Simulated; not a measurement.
GeH$_{4}$SiSn (charge +1, doublet)

Input file:

```
crystal:
  periodic: [false, false, false]
  atoms:
    - {symbol: Ge, position_ang: [-0.034109, -1.504959, 0.168489]}
    - {symbol: Si, position_ang: [-0.105821, 0.858388, -0.574007]}
    - {symbol: Sn, position_ang: [-2.023391, 0.197435, 1.345478]}
    - {symbol: H, position_ang: [1.001223, 1.743137, -0.125394]}
    - {symbol: H, position_ang: [-1.735144, -1.468125, 0.141212]}
    - {symbol: H, position_ang: [-0.608383, 1.122114, -1.947876]}
    - {symbol: H, position_ang: [-0.322095, -0.923290, 1.741489]}
basis:
  gaussian: {orbitals: def2-TZVPD}
total_charge: 1
magnetization: {spin_polarized: true, initial_magnetization: 1}
hamiltonian: {xc: pbe0}
output: {forces: true, orbitals: {seedname: orbitals}}
```

Command:

```sh
dft run input.yaml --threads 2 --pin off --max-ram 4350MiB --events-out events.jsonl --progress --plain --runs-dir runs
```

Geometry: PBE0-D3(BJ)/def2-SVP; core potentials replace the inner electrons of Sn.

These are results of an electronic-structure code, isolated molecule in a Gaussian basis; Kohn-Sham density functional theory, functional PBE0, not measurements.

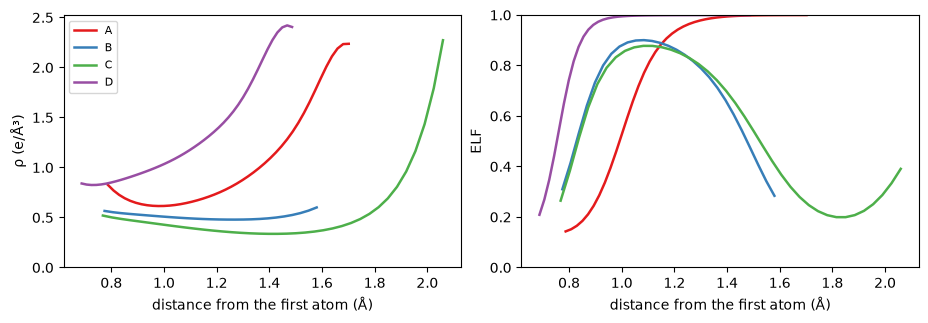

Figure 1. Electron density and electron localisation function along straight lines between neighbouring atoms. The curves leave out the atomic cores.

Q: Which curve belongs to which contact (Ge–H, Si–Ge, Si–H and Si–Sn)? The first atom named is at distance zero.

A: Curve A: Ge–H (1.70 Å): the density is about 0.69 e/Å³ at the midpoint; the ELF climbs to about 1 towards the hydrogen. Curve B: Si–Ge (2.48 Å): ρ at the midpoint is about 0.48 e/Å³; the ELF peaks at about 0.90 between the atoms; a shared electron pair. Curve C: Si–Sn (2.79 Å): the density is about 0.34 e/Å³ at the midpoint; the ELF peaks at about 0.90 between the atoms; localised, covalent bonding. Curve D: Si–H (1.49 Å): ρ at the midpoint is about 0.83 e/Å³; the ELF climbs to about 1 towards the hydrogen.

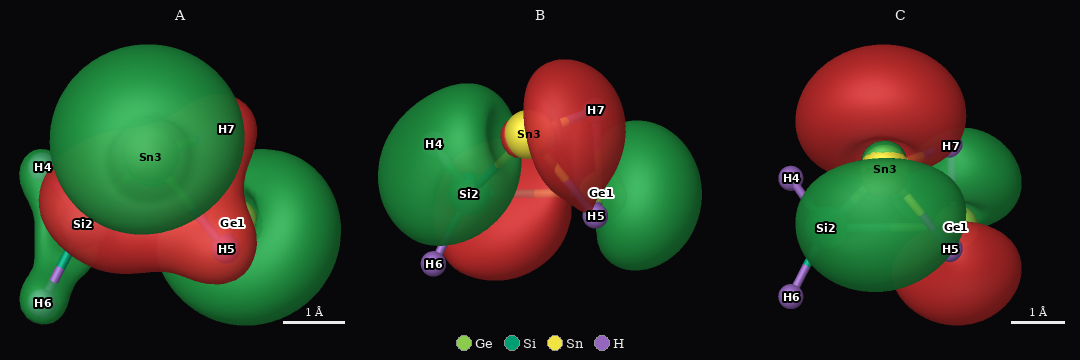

Figure 2. Three frontier orbitals at ±0.08 Å⁻³ᐟ² (green and red are the two phases), in no order.

Q: Which picture is the HOMO−1, the HOMO and the LUMO? All are α orbitals.

A: A is the HOMO−1 (α) (−12.30 eV). It lies mainly on Sn3 (about 40 %), Ge1 (about 40 %) and Si2 (about 10 %). B is the HOMO (α) (−11.29 eV). By Hirshfeld shares it lies mainly on Si2 (about 40 %), Ge1 (about 30 %) and Sn3 (about 25 %). C is the LUMO (α) (−7.63 eV). It lies mainly on Sn3 (about 65 %) and Ge1 (about 25 %).

Q: What is the gap between the highest occupied and lowest empty α orbitals?

A: 3.66 eV between the orbital energies.

The run behind this (7 atoms in its input) took 6.9 s of wall time on 2 threads of Intel Xeon 6975P-C (Granite Rapids). The host was shared with other jobs. The program was a development build.
